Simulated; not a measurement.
A series of calculations on CH7BFNO

**1. Relaxation**

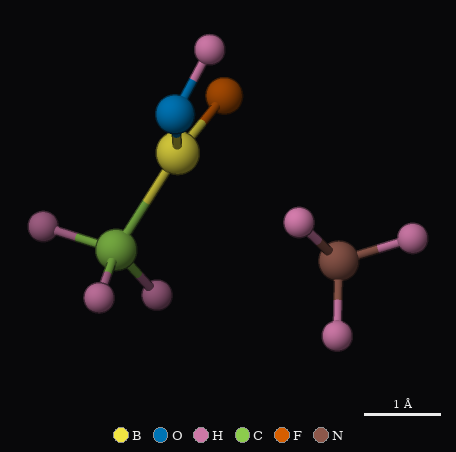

Starting structure of CH7BFNO. The picture is a ball-and-stick view, seen at a tilt.

The run was meant to prepare an end point of a later path (reaction) calculation, from a guessed geometry; whether the relaxed structure still is that end point isn't judged here.

Method: RKS PBE0/def2-SVP.

Input file:
```yaml
crystal:
  periodic: [false, false, false]
  atoms:
    - { symbol: B, position_ang: [0.029753, -0.311675, 0.010329] }
    - { symbol: O, position_ang: [-0.078756, -0.514056, 1.376116] }
    - { symbol: H, position_ang: [-1.00088, -0.661075, 1.620165] }
    - { symbol: C, position_ang: [1.421116, -0.226364, -0.693891] }
    - { symbol: H, position_ang: [1.678974, -1.217563, -1.105999] }
    - { symbol: H, position_ang: [1.399771, 0.481633, -1.534469] }
    - { symbol: H, position_ang: [2.219225, 0.06347, 0.003022] }
    - { symbol: F, position_ang: [-1.106689, -0.373895, -0.700444] }
    - { symbol: "N", position_ang: [0.03629, 2.326669, 0.774122] }
    - { symbol: H, position_ang: [0.857201, 2.929647, 0.797296] }
    - { symbol: H, position_ang: [-0.770025, 2.924454, 0.947472] }
    - { symbol: H, position_ang: [0.115721, 1.682055, 1.582481] }
basis:
  gaussian: { orbitals: def2-SVP }
hamiltonian:
  xc: pbe0
relax:
  f_tol: 0.03
  max_steps: 50
```

Launched with:
```bash
dft run input.yaml --threads 2 --pin off --max-ram 3072MiB --backend cpu --events-out ev --progress --plain --runs-dir out
```

Where does the relaxation end?

H10 moves most after the best rigid fit: 1.09 Å. By element the largest moves are H 1.09 Å, F 0.65 Å, B 0.56 Å, N 0.47 Å, C 0.24 Å, O 0.12 Å. Near-neighbour distances that change, for instance: B1–N9 2.747 → 1.729 Å, B1–F8 1.342 → 1.400 Å, B1–C4 1.562 → 1.601 Å, B1–O2 1.385 → 1.416 Å. New bonds form, among them: B1–N9 (2.75 → 1.73 Å). Among the angles between lasting bonds that change: O2–B1–C4 121.5° → 115.6°, C4–B1–F8 121.2° → 115.3°, O2–B1–F8 116.7° → 113.5°. After 15 accepted moves (18 points after the start) the energy has fallen by 33.1 kJ/mol. The largest force component goes from 0.76 to 0.0044 eV/Å. The line search rejected the trial steps at points 7, 11, 14 of the run, counted from 0.

Final geometry:

```xyz
12

B     0.0278    0.2146    0.2077
O    -0.1934   -0.5273    1.3932
H    -1.1214   -0.7703    1.4542
C     1.4244   -0.0572   -0.5268
H     1.4133   -1.0748   -0.9497
H     1.6226    0.6341   -1.3639
H     2.2838   -0.0139    0.1633
F    -1.0902    0.2689   -0.6329
N     0.1007    1.8574    0.7418
H     0.2925    2.5024   -0.0248
H    -0.7902    2.1151    1.1680
H     0.8318    1.9540    1.4460
```

The end point in the same view:

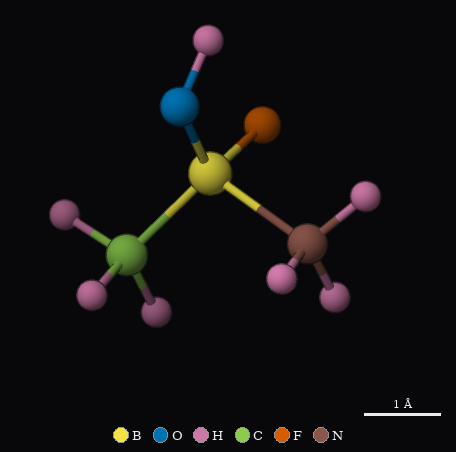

Limits of the set-up: the start holds two separate molecules, 2.2 Å apart at their closest, whose relative position is a soft coordinate and is computed without a dispersion correction.

**2. Relaxation**

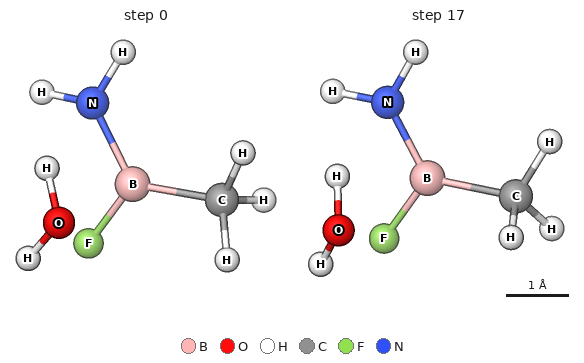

The structure of CH₇BFNO before (left) and after (right) a relaxation, at one scale.

Style: ball-and-stick. Shown at a tilt.

The run was meant to prepare an end point of a later path (reaction) calculation, from a guessed geometry; whether the relaxed structure still is that end point isn't judged here.

Level of theory: RKS PBE0/def2-SVP. Set-up: no spin polarisation; force threshold 0.03 eV/Å; at most 50 steps.

Summarise the run.

The energy falls by 11.4 kJ/mol in 15 accepted moves (17 points after the start). Largest force component: 2 eV/Å at the start, 0.025 eV/Å at the end. The line search rejected the trial steps at points 5, 12 of the run, counted from 0. An H atom moves most after the best rigid fit: 0.53 Å. Largest moves by element: H 0.53 Å, O 0.24 Å, B 0.13 Å, F 0.12 Å, C 0.08 Å, N 0.06 Å. Near-neighbour distances that change, for instance: B–N 1.480 → 1.407 Å, H–O 0.984 → 0.965 Å, B–F 1.345 → 1.352 Å. Bond angles that change, for instance: B–C–H 111.0° → 108.2°. Among other motions, groups turn about B–C by about 30°. Cost: 58 s on 2 threads of Arm Neoverse V1, with other jobs on the host, peak memory 0.22 GiB.

Limits of the set-up: the start holds two separate molecules, 2.3 Å apart at their closest, whose relative position is a soft coordinate and is computed without a dispersion correction.

**3. Path**

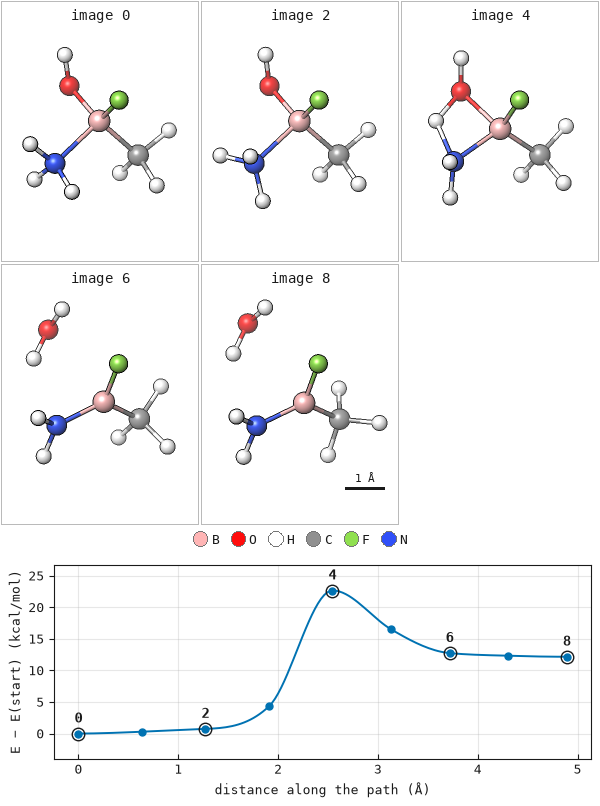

NEB run on CH7BFNO. Images are numbered from 0 (start) to 8 (end). The picture is a ball-and-stick view, seen at a tilt.

The calculation used RKS PBE0/def2-SVP. Run with 7 movable images; climbing image; force threshold 0.05 eV/Å; iteration limit 60; starting path through a guess of the saddle point.

Q: What happens along the path, and what is the barrier?

A: Forward barrier 22.7 kcal/mol, backward barrier 10.5 kcal/mol, with image 4 at the top; the reaction energy is +12.2 kcal/mol. Breaking: B–O (1.42 → 2.89 Å), H–N (1.02 → 2.35 Å). Forming: H–O (2.69 → 0.97 Å). The band converged in 20 iterations. The largest component of the band force went from 150 to 0.03 eV/Å. The climbing image converged on the top of the path. Its vibrational analysis gives one imaginary mode (1119i cm⁻¹), as a transition state must have.
